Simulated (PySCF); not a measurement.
Input file:

```
{"job": {"kind": "inter", "xc": "wB97M-D3(BJ)", "basis": "def2-SVPD", "pairs": false}, "charge": 0, "multiplicity": 1, "parts": [{"atoms": "0-1", "charge": 0, "multiplicity": 1}, {"atoms": "2-5", "charge": 0, "multiplicity": 1}, {"atoms": "6-9", "charge": 0, "multiplicity": 1}, {"atoms": "10-13", "charge": 0, "multiplicity": 1}]}
N     -0.084563    -0.572980    -0.317658
N     -1.083375    -0.489456     0.129455
N     -3.510654    -0.304195    -2.359232
H     -3.484935     0.544104    -1.800466
H     -3.665241    -1.070402    -1.709945
H     -2.577437    -0.431587    -2.762867
N      2.125171    -0.109512    -2.727680
H      2.030229    -0.643121    -1.868180
H      3.026074    -0.339191    -3.136551
H      2.154844     0.870625    -2.461597
N     -0.761939    -0.730846    -3.902333
H      0.206594    -0.531874    -3.636212
H     -0.794921    -1.689090    -4.239116
H     -0.988248    -0.140061    -4.697927
```

Run with:

```sh
OMP_NUM_THREADS=1 python cluster_run.py task.json out
```

Geometry: PBE0-D3(BJ)/def2-SVPD.

Theory: wB97M-D3(BJ)/def2-SVPD, SCF density, gas phase in PySCF.

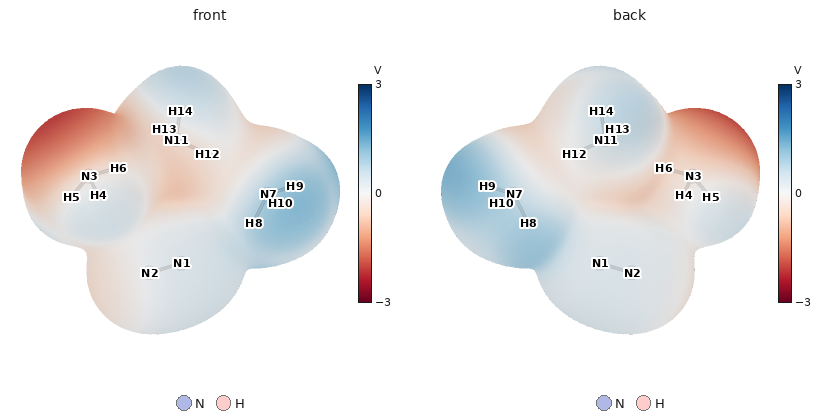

N2···NH3···NH3···NH3 (SMILES N#N.N.N.N). The molecular electrostatic potential painted on the density surface at 0.001 e/bohr³, seen from the front and from behind; red is negative and blue positive.

Q: Where is the surface potential most negative and most positive?

A: The most negative region (about −2.1 V, or −48 kcal/mol for a unit charge) lies over N3, the most positive (about +1.3 V, or +30 kcal/mol for a unit charge) over H9 and H10. N3 is a likely acceptor of a hydrogen bond.

The PySCF run behind this (14 atoms in its input) took 54 s of wall time on one thread of Intel Xeon Platinum 8488C, with a peak memory of 0.65 GiB. The host was shared with other jobs, which can slow a run.
